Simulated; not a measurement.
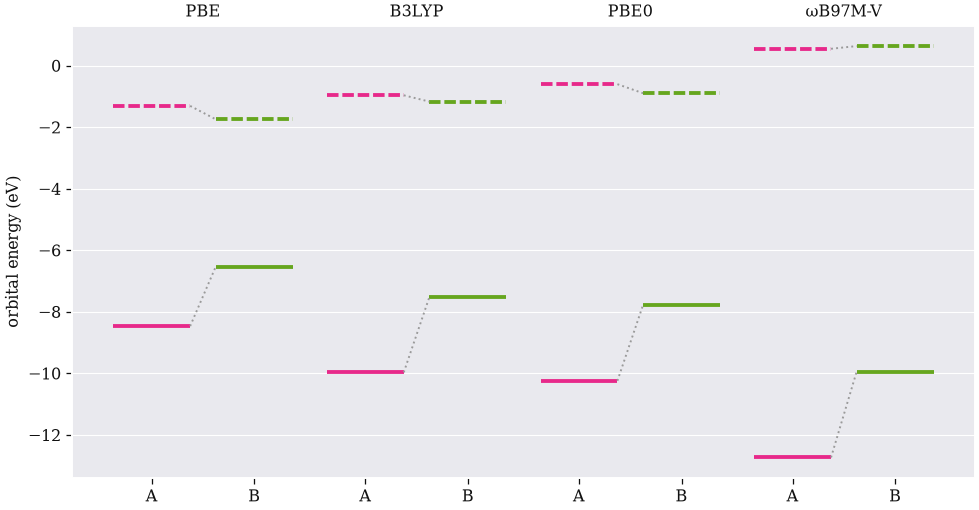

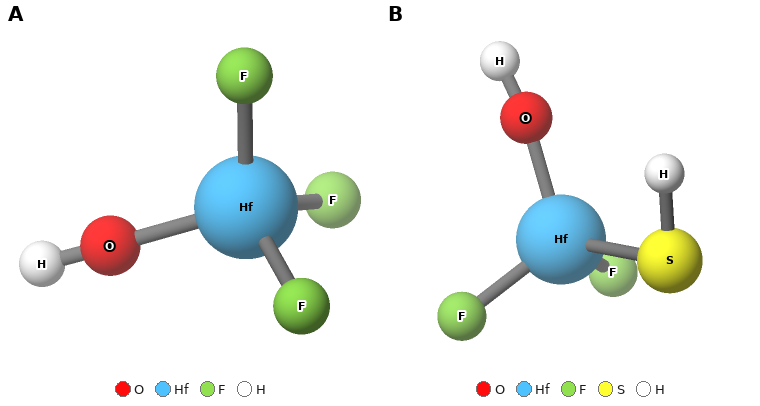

One change: A, HfHOF₃ (SMILES [OH][Hf]([F])([F])[F]), becomes B, HfH₂SOF₂ (SMILES [OH][Hf]([F])([F])[SH]). F on Hf is replaced by SH. HOMO (solid) and LUMO (dashed) computed in def2-TZVPP at PBE0-D4/def2-TZVP geometries, both minima by their frequencies, gas phase. Empty levels above zero depend strongly on the basis.

**What does the change do to HOMO and LUMO?**

PBE: the HOMO rises by 1.94 eV, the LUMO falls by 0.44 eV, and the separation goes from 7.16 to 4.78 eV. B3LYP: the HOMO rises by 2.45 eV, the LUMO falls by 0.21 eV, and the separation goes from 9.00 to 6.35 eV. PBE0: the HOMO rises by 2.47 eV, the LUMO falls by 0.29 eV, and the separation goes from 9.64 to 6.88 eV. ωB97M-V: the HOMO rises by 2.79 eV, the LUMO rises by 0.09 eV, and the separation goes from 13.28 to 10.58 eV.

**Do the functionals agree on the effect?**

Not on every direction; the HOMO shift lies between 1.94 and 2.79 eV and the LUMO shift between −0.44 and 0.09 eV, while the separations themselves differ by up to 6.1 eV between functionals.

Caveats: core potentials past krypton; spin-orbit coupling is left out, and with Hf it can shift these values.
